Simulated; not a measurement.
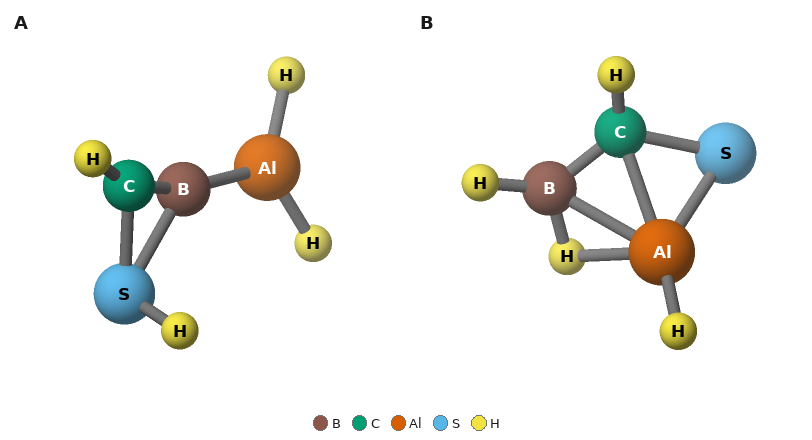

2 stationary structures of one formula. Geometries: PBE0-D4/def2-TZVP. Electronic energies: RHF-CCSD(T) (frozen core)/def2-TZVPP, without zero-point energy. No frequency run is at hand to confirm each as a minimum. Each is one conformer, not always the lowest.

Question: Which structure is the most stable?

Answer: B is lowest (C1); A lies 49.6 kcal/mol above it (C1).

Give E(B) − E(A) in kcal/mol at these levels too: PBE0-D4/def2-TZVP; PBE0-D4/def2-TZVPP; RHF-CCSD(T) (frozen core)/def2-TZVPP; PBE-D4/def2-TZVPP; ωB97M-V/def2-TZVPP; B3LYP-D4/def2-TZVPP; r2SCAN-D4/def2-TZVPP.

| level | E(B) − E(A) (kcal/mol) |
| --- | --- |
| PBE0-D4/def2-TZVP | −51.0 |
| PBE0-D4/def2-TZVPP | −50.9 |
| RHF-CCSD(T) (frozen core)/def2-TZVPP | −49.6 |
| PBE-D4/def2-TZVPP | −49.9 |
| ωB97M-V/def2-TZVPP | −50.4 |
| B3LYP-D4/def2-TZVPP | −47.7 |
| r2SCAN-D4/def2-TZVPP | −52.0 |

Cost: 14 timed runs behind this (inputs of 8 atoms) took 2.2 s to 2.1 min of wall time each (median 5 s), on 2 threads of Arm Neoverse V2. The hosts were shared, so the times are rough. The program was a development build.
